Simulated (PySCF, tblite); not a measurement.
# C6H12GeSi: geometry, infrared bands and NMR shifts

Aim: predict the infrared bands and NMR shifts of C6H12GeSi (`C=C[C@H]1CC([SiH3])=[CH][GeH2]1`).

The runs use tblite 0.8.0 and PySCF 2.14.0, with density-fitted response routines of our own; the level of theory stands in each step. All values are computed, except where a source is named. Atoms are numbered from 0 throughout.

### 1 Starting geometry

20 atoms, charge 0, multiplicity 1; geometry from: force field or distance geometry start.

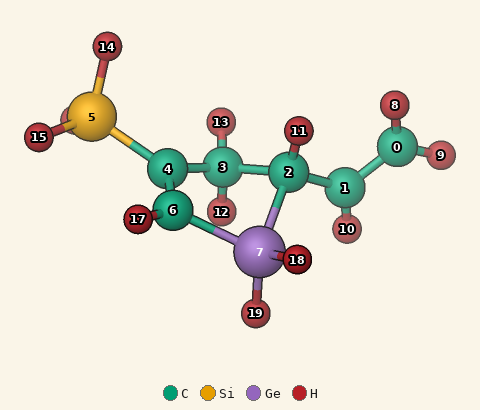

As it starts; carbon teal, silicon amber, germanium purple, hydrogen red, atoms numbered.

### 2 Optimising the geometry with GFN2-xTB

Job settings and geometry (Å):

```
{"job": {"kind": "relax", "xc": "GFN2-xTB", "basis": "xTB"}, "charge": 0, "multiplicity": 1}
C     -3.092400    -1.246800    -0.098900
C     -2.169500    -0.451200    -0.666200
C     -0.983300    -0.114200     0.143600
C      0.330000    -0.421900    -0.526600
C      1.447100     0.230600     0.153300
Si     3.107100    -0.597400     0.364900
C      1.237800     1.457500     0.586200
Ge    -0.617800     1.847100     0.123900
H     -2.902700    -1.571600     0.923700
H     -4.001000    -1.532900    -0.646100
H     -2.346200    -0.121500    -1.685400
H     -1.050500    -0.472700     1.183400
H      0.209200    -0.017800    -1.562700
H      0.482600    -1.532800    -0.627700
H      3.009400    -1.667000     1.380800
H      4.119300     0.350900     0.809500
H      3.403200    -1.253700    -0.911100
H      1.920800     2.113000     1.103700
H     -1.366400     2.581700     1.230700
H     -0.741800     2.431300    -1.282000
```

Launch:

```bash
$ OMP_NUM_THREADS=1 python probes_run.py task.json out
```

The driver reads the jobs from task.json and runs them one after another.

Output:

```text
step      E/eV     max force
  0    -612.71571    2.582
  1    -612.90492    1.579
  2    -612.97755    0.898
  3    -613.03288    0.554
  4    -613.09331    0.589
  5    -613.12481    0.453
  6    -613.15382    0.413
  7    -613.17449    0.368
  8    -613.18863    0.227
  9    -613.19873    0.219
 10    -613.20597    0.191
 11    -613.21132    0.178
 12    -613.21671    0.211
 13    -613.22119    0.182
 14    -613.22408    0.112
 15    -613.22588    0.091
 16    -613.22767    0.116
 17    -613.23011    0.147
 18    -613.23300    0.133
 19    -613.23572    0.118
 20    -613.23817    0.113
 21    -613.24085    0.149
 22    -613.24409    0.166
 23    -613.24774    0.148
 24    -613.25123    0.121
 25    -613.25418    0.127
 26    -613.25695    0.117
 27    -613.25994    0.120
 28    -613.26294    0.108
 29    -613.26569    0.111
 30    -613.26826    0.110
 31    -613.27081    0.131
 32    -613.27327    0.118
 33    -613.27543    0.100
 34    -613.27720    0.090
 35    -613.27874    0.101
 36    -613.28020    0.117
 37    -613.28153    0.087
 38    -613.28270    0.076
 39    -613.28372    0.076
 40    -613.28463    0.077
 41    -613.28544    0.064
 42    -613.28614    0.048
 43    -613.28679    0.050
 44    -613.28752    0.084
 45    -613.28841    0.097
 46    -613.28935    0.075
 47    -613.29020    0.075
 48    -613.29094    0.083
 49    -613.29170    0.091
 50    -613.29263    0.097
 51    -613.29396    0.066
 52    -613.29486    0.084
 53    -613.29583    0.088
 54    -613.29684    0.076
 55    -613.29788    0.076
 56    -613.29873    0.061
 57    -613.29942    0.059
 58    -613.30016    0.062
 59    -613.30112    0.083
 60    -613.30226    0.084
 61    -613.30331    0.068
 62    -613.30413    0.070
 63    -613.30482    0.057
 64    -613.30540    0.059
 65    -613.30579    0.045
 66    -613.30603    0.036
 67    -613.30624    0.036
 68    -613.30654    0.055
 69    -613.30693    0.062
 70    -613.30735    0.049
 71    -613.30769    0.042
 72    -613.30788    0.039
 73    -613.30804    0.029
 74    -613.30821    0.025
 75    -613.30833    0.027
 76    -613.30845    0.027
 77    -613.30859    0.025
 78    -613.30877    0.030
 79    -613.30896    0.029
 80    -613.30913    0.023
 81    -613.30925    0.025
 82    -613.30935    0.022
 83    -613.30946    0.022
 84    -613.30959    0.024
 85    -613.30974    0.028
 86    -613.30990    0.029
 87    -613.31003    0.025
 88    -613.31012    0.018
 89    -613.31019    0.023
 90    -613.31025    0.018
 91    -613.31030    0.016
 92    -613.31035    0.015
 93    -613.31041    0.022
 94    -613.31048    0.028
 95    -613.31054    0.025
 96    -613.31058    0.019
 97    -613.31062    0.016
 98    -613.31065    0.012
 99    -613.31067    0.010
100    -613.31069    0.014
101    -613.31072    0.020
102    -613.31075    0.023
103    -613.31079    0.017
104    -613.31081    0.012
105    -613.31083    0.009
```

Along the way: (not every step is listed)

| step | energy from step 0 (eV) | largest force (eV/Å) |
| --- | --- | --- |
| 0 | 0.0000 | 2.5822 |
| 1 | -0.1892 | 1.5793 |
| 2 | -0.2618 | 0.8984 |
| 3 | -0.3172 | 0.5541 |
| 4 | -0.3776 | 0.5888 |
| 5 | -0.4091 | 0.4534 |
| 6 | -0.4381 | 0.4134 |
| 7 | -0.4588 | 0.3683 |
| 8 | -0.4729 | 0.2269 |
| 17 | -0.5144 | 0.1475 |
| 26 | -0.5412 | 0.1172 |
| 35 | -0.5630 | 0.1006 |
| 44 | -0.5718 | 0.0836 |
| 53 | -0.5801 | 0.0882 |
| 62 | -0.5884 | 0.0704 |
| 71 | -0.5920 | 0.0421 |
| 80 | -0.5934 | 0.0230 |
| 89 | -0.5945 | 0.0230 |
| 98 | -0.5949 | 0.0124 |
| 100 | -0.5950 | 0.0136 |
| 101 | -0.5950 | 0.0203 |
| 102 | -0.5950 | 0.0234 |
| 103 | -0.5951 | 0.0172 |
| 104 | -0.5951 | 0.0122 |
| 105 | -0.5951 | 0.0093 |

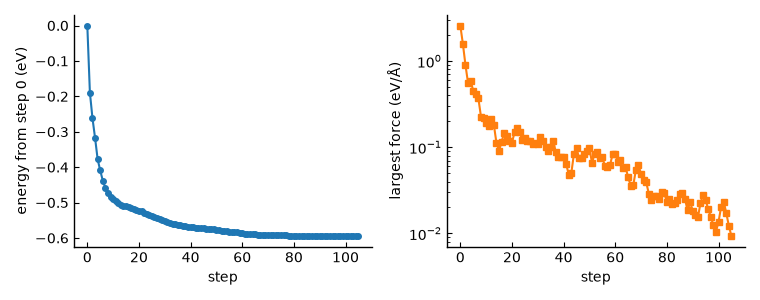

Energy and force, step by step.

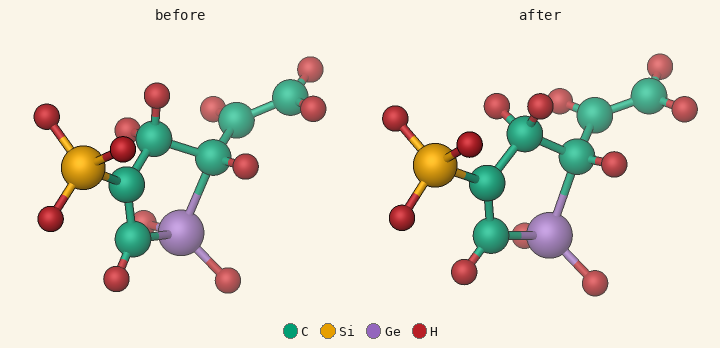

The geometry before (left) and after (right).

Distances of close pairs at the start and the end, largest changes first:

| bond | before (Å) | after (Å) | change (Å) |
| --- | --- | --- | --- |
| C3–C4 | 1.461 | 1.508 | +0.046 |
| C3–H13 | 1.126 | 1.093 | -0.033 |
| C2–C3 | 1.506 | 1.539 | +0.033 |
| C3–H12 | 1.119 | 1.095 | -0.024 |
| C0–C1 | 1.344 | 1.322 | -0.022 |
| C0–H9 | 1.099 | 1.077 | -0.022 |
| C4–Si5 | 1.867 | 1.886 | +0.019 |
| Ge7–H19 | 1.527 | 1.511 | -0.017 |

The end geometry stands in the next job.

### 3 Harmonic vibrations with GFN2-xTB

Job settings and geometry (Å):

```
{"job": {"kind": "ir", "xc": "GFN2-xTB", "basis": "xTB"}, "charge": 0, "multiplicity": 1}
C     -3.247421    -1.070146    -0.337454
C     -2.110168    -0.511910    -0.714522
C     -1.016351    -0.114636     0.203952
C      0.350797    -0.683049    -0.215658
C      1.493398     0.216367     0.182597
Si     3.225954    -0.529799     0.193928
C      1.222087     1.492779     0.458274
Ge    -0.684939     1.858295     0.322301
H     -3.450941    -1.293183     0.697598
H     -4.022312    -1.321140    -1.041617
H     -1.932302    -0.299414    -1.762886
H     -1.248703    -0.464905     1.214560
H      0.384021    -0.790632    -1.304778
H      0.492364    -1.683524     0.201270
H      3.248929    -1.642830     1.147305
H      4.194317     0.493735     0.584067
H      3.529222    -1.034365    -1.148617
H      1.998371     2.194463     0.716746
H     -1.333751     2.546553     1.497737
H     -1.097721     2.648020    -0.897838
```

Output:

```text
mode    cm-1     km/mol
  1      50.3      0.28
  2      61.0      0.05
  3      69.8      0.35
  4     125.0      0.04
  5     169.6      0.02
  6     206.3      0.03
  7     271.2      0.92
  8     306.8      4.79
  9     340.4      2.45
 10     360.4      2.64
 11     416.6     24.88
 12     445.0     41.52
 13     527.4     11.29
 14     536.7     64.59
 15     551.9     80.05
 16     576.9    197.35
 17     603.3     31.19
 18     676.5     65.86
 19     687.9     12.93
 20     767.3    141.24
 21     776.7    161.49
 22     780.7    302.64
 23     785.2    204.03
 24     819.2    268.58
 25     850.9     96.60
 26     877.4     21.71
 27     926.8     16.02
 28     948.2      3.24
 29    1013.9     14.28
 30    1018.1     16.43
 31    1056.4     30.94
 32    1125.1     40.88
 33    1134.5     16.49
 34    1196.9      5.86
 35    1207.9      2.91
 36    1266.1      5.67
 37    1299.9      3.45
 38    1306.5      7.30
 39    1419.3      9.34
 40    1473.5      2.98
 41    1609.9      9.56
 42    1703.4     44.82
 43    1896.8    344.75
 44    1962.5    502.55
 45    2241.8    392.57
 46    2246.4    199.64
 47    2276.1    301.58
 48    2916.5     15.47
 49    2926.8     59.77
 50    2958.1     43.28
 51    3025.7     46.41
 52    3071.5     43.17
 53    3093.8     25.99
 54    3121.5     56.76
```

The strongest bands and the atoms that carry them (share of the mass-weighted mode):

| cm⁻¹ | km/mol | atoms |
| --- | --- | --- |
| 781 | 302.6 | H17 32 %, H14 21 %, H15 20 % |
| 785 | 204.0 | H14 48 %, H16 46 % |
| 819 | 268.6 | C3 17 %, C6 14 %, C4 12 %, H18 12 % |
| 1897 | 344.8 | H19 59 %, H18 40 % |
| 1962 | 502.6 | H18 58 %, H19 40 % |
| 2242 | 392.6 | H16 69 %, H14 27 % |
| 2246 | 199.6 | H14 69 %, H16 28 % |
| 2276 | 301.6 | H15 97 % |

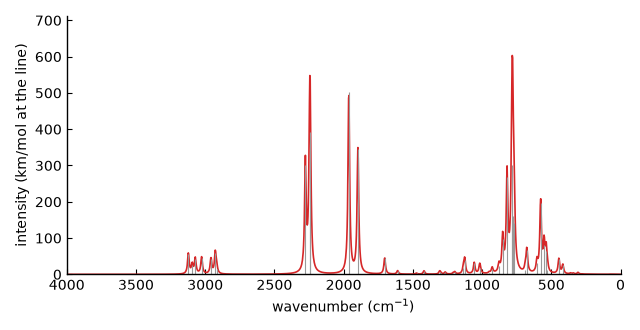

The infrared spectrum from these modes, unscaled. Lines are broadened to a width of 14 cm⁻¹ (Lorentzian).

### 4 Nuclear shieldings: PBE0/pcSseg-1

Same as in step 3 but for these lines:

```diff
@@ -1,2 +1,2 @@
-{"job": {"kind": "ir", "xc": "GFN2-xTB", "basis": "xTB"}, "charge": 0, "multiplicity": 1}
+{"job": {"kind": "nmr", "xc": "PBE0", "basis": "pcSseg-1"}, "charge": 0, "multiplicity": 1}
 C     -3.247421    -1.070146    -0.337454
```

Method: GIAO PBE0/pcSseg-1 NMR shielding, non-relativistic, gas phase.

Output:

```text
coarse grid: 74576 points
cycle   1  E = -2601.2767849244  dE =  1.646e-01  |g| = 9.321e-01  |ddm| = 4.201e+00
cycle   2  E = -2601.2386582031  dE =  3.813e-02  |g| = 9.783e-01  |ddm| = 1.151e+00
cycle   3  E = -2601.3627156854  dE = -1.241e-01  |g| = 1.013e-01  |ddm| = 7.563e-01
cycle   4  E = -2601.3644530957  dE = -1.737e-03  |g| = 4.799e-02  |ddm| = 1.425e-01
cycle   5  E = -2601.3650406584  dE = -5.876e-04  |g| = 1.122e-02  |ddm| = 5.406e-02
cycle   6  E = -2601.3650688866  dE = -2.823e-05  |g| = 4.024e-03  |ddm| = 1.254e-02
cycle   7  E = -2601.3650728010  dE = -3.914e-06  |g| = 8.542e-04  |ddm| = 4.488e-03
final grid: 156680 points
cycle   8  E = -2601.3650674355  dE =  1.264e-07  |g| = 1.244e-03  |ddm| = 3.470e-03
cycle   9  E = -2601.3650667227  dE =  7.127e-07  |g| = 2.115e-03  |ddm| = 3.523e-03
cycle  10  E = -2601.3650678183  dE = -1.096e-06  |g| = 2.243e-04  |ddm| = 2.077e-03
cycle  11  E = -2601.3650678301  dE = -1.175e-08  |g| = 3.695e-05  |ddm| = 2.343e-04
cycle  12  E = -2601.3650678304  dE = -2.642e-10  |g| = 3.881e-06  |ddm| = 4.267e-05
converged SCF energy = -2601.3650678304

GIAO shielding tensors (ppm)
atom      isotropic    diamagn.    paramagn.     s11        s22        s33       span
  0 C       69.646     252.108    -182.463    -40.941     93.248    156.630    197.571
  1 C       36.639     254.172    -217.533    -85.683     49.155    146.446    232.130
  2 C      145.241     248.050    -102.809    122.098    146.826    166.800     44.702
  3 C      136.948     249.483    -112.536    109.969    132.778    168.096     58.127
  4 C       18.488     260.922    -242.434    -97.523      1.847    151.140    248.664
  5 Si     423.898     880.410    -456.511    375.054    427.642    468.998     93.944
  6 C       37.760     258.141    -220.380    -76.118     42.049    147.350    223.468
  7 Ge    1424.430    2755.914   -1331.483   1262.363   1418.603   1592.326    329.963
  8 H       26.373      31.244      -4.872     22.581     25.505     31.032      8.451
  9 H       26.617      27.902      -1.285     23.196     25.372     31.283      8.087
 10 H       25.470      31.350      -5.880     22.245     24.500     29.665      7.419
 11 H       28.979      34.039      -5.059     25.508     27.331     34.099      8.590
 12 H       29.225      32.949      -3.724     24.918     29.195     33.563      8.645
 13 H       28.729      33.050      -4.321     23.380     28.793     34.013     10.633
 14 H       27.530      28.781      -1.250     24.143     26.171     32.278      8.135
 15 H       27.574      28.557      -0.984     23.938     26.423     32.361      8.423
 16 H       27.468      28.538      -1.070     24.106     26.017     32.281      8.175
 17 H       24.725      32.691      -7.967     22.928     23.998     27.249      4.321
 18 H       27.071      29.791      -2.720     20.808     21.673     38.733     17.925
 19 H       27.140      29.678      -2.538     21.157     22.025     38.237     17.079
```

It took 97 s on 1 thread of Arm Neoverse N1, shared host; peak memory 1 GiB.

Shifts follow as δ = σ(reference) − σ, with reference shieldings (ppm) from runs at the same level and on the same kind of geometry: 1H TMS 31.72, 13C TMS 186.9, 29Si TMS 349.2, 73Ge GeMe4 1331. The references are single molecules in the gas phase. Atoms listed in one row are averaged.

| atoms | environment | σ (ppm) | δ (ppm) |
| --- | --- | --- | --- |
| C4 | fully substituted alkene carbon | 18.5 | 168.4 |
| C1 | alkene CH | 36.6 | 150.3 |
| C6 | alkene CH | 37.8 | 149.2 |
| C0 | terminal =CH2 carbon | 69.6 | 117.3 |
| C3 | allylic sp3 CH2 | 136.9 | 50.0 |
| C2 | allylic sp3 CH bonded to Ge | 145.2 | 41.7 |
| H17 | hydrogen on an alkene CH | 24.72 | 6.99 |
| H10 | hydrogen on an alkene CH | 25.47 | 6.25 |
| H8 | hydrogen on a terminal =CH2 carbon | 26.37 | 5.34 |
| H9 | hydrogen on a terminal =CH2 carbon | 26.62 | 5.10 |
| H18 | hydrogen on a germanium bonded to 2 C, in a 5-membered ring | 27.07 | 4.65 |
| H19 | hydrogen on a germanium bonded to 2 C, in a 5-membered ring | 27.14 | 4.58 |
| H14, H15, H16 | hydrogen on a silicon bonded to C | 27.52 | 4.19 |
| H13 | hydrogen on an allylic sp3 CH2 | 28.73 | 2.99 |
| H11 | hydrogen on an allylic sp3 CH bonded to Ge | 28.98 | 2.74 |
| H12 | hydrogen on an allylic sp3 CH2 | 29.23 | 2.49 |
| Si5 | silicon bonded to C, 3 H | 423.9 | -74.7 |
| Ge7 | germanium bonded to 2 C, 2 H, in a 5-membered ring | 1424 | -93 |

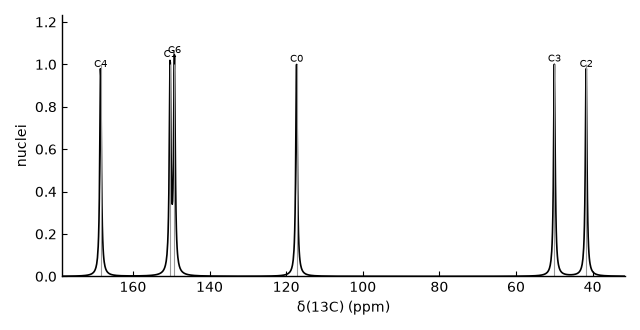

13C lines at the computed shifts, without couplings. Lines are broadened to a width of 0.51 ppm (Lorentzian).

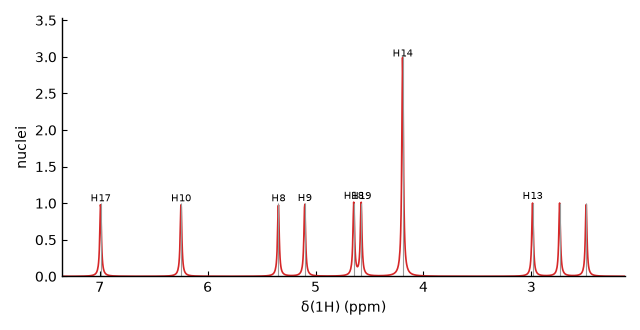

1H lines at the computed shifts, without couplings. Lines are broadened to a width of 0.02 ppm (Lorentzian).

The run also stored atomic charges by several schemes (e):

| atoms | Mulliken | IAO | Hirshfeld | ESP fit |
| --- | --- | --- | --- | --- |
| C0 | -0.14 | -0.34 | -0.12 | -0.45 |
| C1 | -0.13 | -0.12 | -0.05 | -0.20 |
| C2 | -0.54 | -0.33 | -0.09 | 0.01 |
| C3 | -0.06 | -0.26 | -0.07 | -0.19 |
| C4 | -0.43 | -0.24 | -0.08 | -0.03 |
| Si5 | 0.56 | 0.60 | 0.31 | 0.31 |
| C6 | -0.34 | -0.39 | -0.14 | -0.40 |
| Ge7 | 0.57 | 0.61 | 0.33 | 0.37 |

IAO charges:

C0 -0.34; C1 -0.12; C2 -0.33; C3 -0.26; C4 -0.24; Si5 0.60; C6 -0.39; Ge7 0.61; H8 0.14; H9 0.15; H10 0.14; H11 0.14; H12 0.15; H13 0.14; H14 -0.12; H15 -0.11; H16 -0.12; H17 0.15; H18 -0.09; H19 -0.09

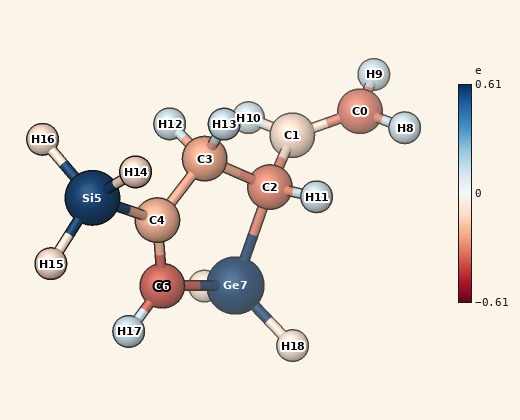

IAO charges, as colours on the atoms.

Mayer bond orders: C0–C1 1.97, C1–C2 0.98, C2–C3 0.95, C3–C4 1.03, C4–Si5 0.87, C4–C6 1.83, C6–Ge7 0.88, Ge7–C2 0.88.

Ring of atoms C2, C3, C4, C6, Ge7: NICS(0) -2.3, NICS(1) -3.3, NICS(1)zz -1.6 ppm (means of both faces).

### 5 What came out

| quantity | value |
| --- | --- |
| strongest single infrared mode (GFN2-xTB) | 1962 cm⁻¹, 503 km/mol |
| zero-point energy (GFN2-xTB) | 91.6 kcal/mol |
| 13C shifts against TMS (PBE0/pcSseg-1) | 168.4, 150.3, 149.2, 117.3, 50.0, 41.7 ppm |
| 1H shifts against TMS (PBE0/pcSseg-1, means over atoms taken as alike) | 6.99, 6.25, 5.34, 5.10, 4.65, 4.58, 4.19, 2.99, 2.74, 2.49 ppm |
| 29Si shifts against TMS (PBE0/pcSseg-1) | -74.7 ppm |
| 73Ge shifts against GeMe4 (PBE0/pcSseg-1) | -93 ppm |

What this shows: Over 105 steps the energy fell by 0.595 eV; of the close pairs, C3–C4 changed most, 1.461 to 1.508 Å. All 54 modes are real, so the xTB geometry is a minimum. The strongest single mode, at 1962 cm⁻¹, moves mainly H18 and H19. Unscaled tight-binding wavenumbers are off by several per cent, some by more. Its intensities can rank the bands wrongly. At PBE0/pcSseg-1: Shielding is most anisotropic at Ge7 (span 330 ppm, paramagnetic term -1331 ppm). Spin-orbit coupling is left out, which matters for shieldings and couplings at and beside the heavy atoms.
